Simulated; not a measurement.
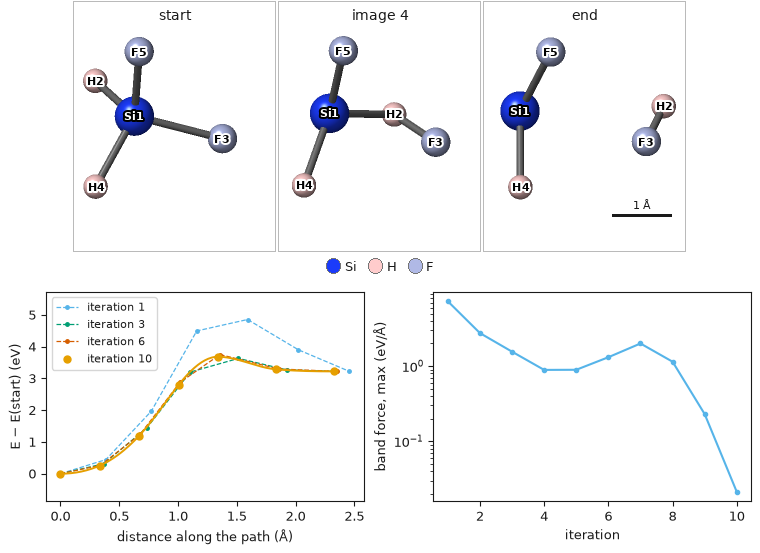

A nudged-elastic-band calculation for SiH$_{2}$F$_{2}$. Images are numbered from 0 (start) to 6 (end). The plot follows the band through its iterations. A ball-and-stick model, seen from a free direction.

Theory: RKS PBE0-D4/def2-SVP. Run with 5 movable images; climbing image; force threshold 0.05 eV/Å; iteration limit 60; starting path through a guess of the saddle point.

Q: Judge this run.

A: The result is final at these settings. The band converged in 10 iterations. The largest component of the band force went from 7.3 to 0.021 eV/Å. The climbing image converged on the top of the path. Its vibrational analysis gives one imaginary mode (1200i cm⁻¹), as a transition state must have. The first iteration put the highest image at 4.85 eV. Forward barrier 3.68 eV, backward barrier 0.46 eV, with image 4 at the top; the reaction energy is +3.22 eV.

Cost: 52 s on 1 thread of Arm Neoverse V2, on a shared host, peak memory 0.1 GiB.
